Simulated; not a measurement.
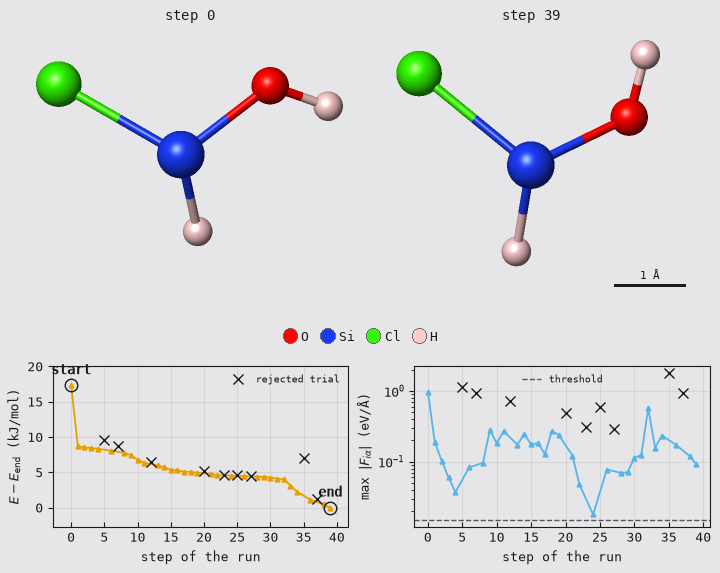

First and last geometry of a relaxation of SiH2OCl (multiplicity 2), with the history of the run. Style: ball-and-stick. Shown at a tilt.

The run was meant to prepare an end point of a later path (torsion) calculation, from a guessed geometry; whether the relaxed structure still is that end point isn't judged here.

Level of theory: UHF/def2-SVP. (collinear spin; force threshold 0.015 eV/Å; at most 40 steps)

> What do the curves and the structures tell?

The relaxation stopped without meeting its thresholds, so the last structure isn't shown to be converged. It used up its limit of 40 steps. The energy falls by 17.3 kJ/mol in 30 accepted moves (39 points after the start). Largest force component: 0.98 eV/Å at the start, 0.092 eV/Å at the end. The line search rejected the trial steps at points 5, 7, 12, 20, 23, 25, 27, 35 and more of the run, counted from 0. The atom that moves furthest after the best rigid fit is an H atom (0.87 Å). Largest moves by element: H 0.87 Å, O 0.60 Å, Cl 0.31 Å, Si 0.21 Å. Near-neighbour distances that change, for instance: Cl–Si 2.042 → 2.083 Å, H–Si 1.448 → 1.474 Å, O–Si 1.628 → 1.641 Å, H–O 0.954 → 0.947 Å. Bond angles that change, for instance: O–Si–H 102.1° → 107.0°, Cl–Si–H 112.6° → 108.8°, Si–O–H 124.2° → 120.9°. Among other motions, groups turn about O–Si by about 170°. Cost: 3 min on 1 thread of Intel(R) Xeon(R) Processor @ 2.50GHz (Skylake/Cascade Lake), with other jobs on the host, peak memory 0.13 GiB.

```json
{"step": "0", "E − E(0), kJ/mol": "0.00", "largest force component, eV/Å": "0.9839", "note": ""}
{"step": "1", "E − E(0), kJ/mol": "-8.65", "largest force component, eV/Å": "0.1892", "note": ""}
{"step": "2", "E − E(0), kJ/mol": "-8.78", "largest force component, eV/Å": "0.1040", "note": ""}
{"step": "3", "E − E(0), kJ/mol": "-8.89", "largest force component, eV/Å": "0.0599", "note": ""}
{"step": "4", "E − E(0), kJ/mol": "-8.98", "largest force component, eV/Å": "0.0371", "note": ""}
{"step": "5", "E − E(0), kJ/mol": "-7.82", "largest force component, eV/Å": "1.1340", "note": "rejected"}
{"step": "6", "E − E(0), kJ/mol": "-9.26", "largest force component, eV/Å": "0.0829", "note": ""}
{"step": "7", "E − E(0), kJ/mol": "-8.60", "largest force component, eV/Å": "0.9380", "note": "rejected"}
{"step": "8", "E − E(0), kJ/mol": "-9.57", "largest force component, eV/Å": "0.0965", "note": ""}
{"step": "9", "E − E(0), kJ/mol": "-9.89", "largest force component, eV/Å": "0.2793", "note": ""}
{"step": "10", "E − E(0), kJ/mol": "-10.56", "largest force component, eV/Å": "0.1825", "note": ""}
{"step": "12", "E − E(0), kJ/mol": "-10.80", "largest force component, eV/Å": "0.7184", "note": "rejected"}
{"step": "13", "E − E(0), kJ/mol": "-11.35", "largest force component, eV/Å": "0.1750", "note": ""}
{"step": "15", "E − E(0), kJ/mol": "-11.97", "largest force component, eV/Å": "0.1758", "note": ""}
{"step": "16", "E − E(0), kJ/mol": "-12.05", "largest force component, eV/Å": "0.1834", "note": ""}
{"step": "18", "E − E(0), kJ/mol": "-12.28", "largest force component, eV/Å": "0.2711", "note": ""}
{"step": "19", "E − E(0), kJ/mol": "-12.39", "largest force component, eV/Å": "0.2408", "note": ""}
{"step": "21", "E − E(0), kJ/mol": "-12.52", "largest force component, eV/Å": "0.1224", "note": ""}
{"step": "22", "E − E(0), kJ/mol": "-12.73", "largest force component, eV/Å": "0.0479", "note": ""}
{"step": "24", "E − E(0), kJ/mol": "-12.79", "largest force component, eV/Å": "0.0179", "note": ""}
{"step": "25", "E − E(0), kJ/mol": "-12.67", "largest force component, eV/Å": "0.5886", "note": "rejected"}
{"step": "27", "E − E(0), kJ/mol": "-12.87", "largest force component, eV/Å": "0.2891", "note": "rejected"}
{"step": "28", "E − E(0), kJ/mol": "-12.92", "largest force component, eV/Å": "0.0696", "note": ""}
{"step": "30", "E − E(0), kJ/mol": "-13.06", "largest force component, eV/Å": "0.1132", "note": ""}
{"step": "31", "E − E(0), kJ/mol": "-13.23", "largest force component, eV/Å": "0.1249", "note": ""}
{"step": "33", "E − E(0), kJ/mol": "-14.19", "largest force component, eV/Å": "0.1588", "note": ""}
{"step": "34", "E − E(0), kJ/mol": "-15.05", "largest force component, eV/Å": "0.2351", "note": ""}
{"step": "36", "E − E(0), kJ/mol": "-16.21", "largest force component, eV/Å": "0.1743", "note": ""}
{"step": "37", "E − E(0), kJ/mol": "-16.10", "largest force component, eV/Å": "0.9480", "note": "rejected"}
{"step": "39", "E − E(0), kJ/mol": "-17.34", "largest force component, eV/Å": "0.0922", "note": ""}
```
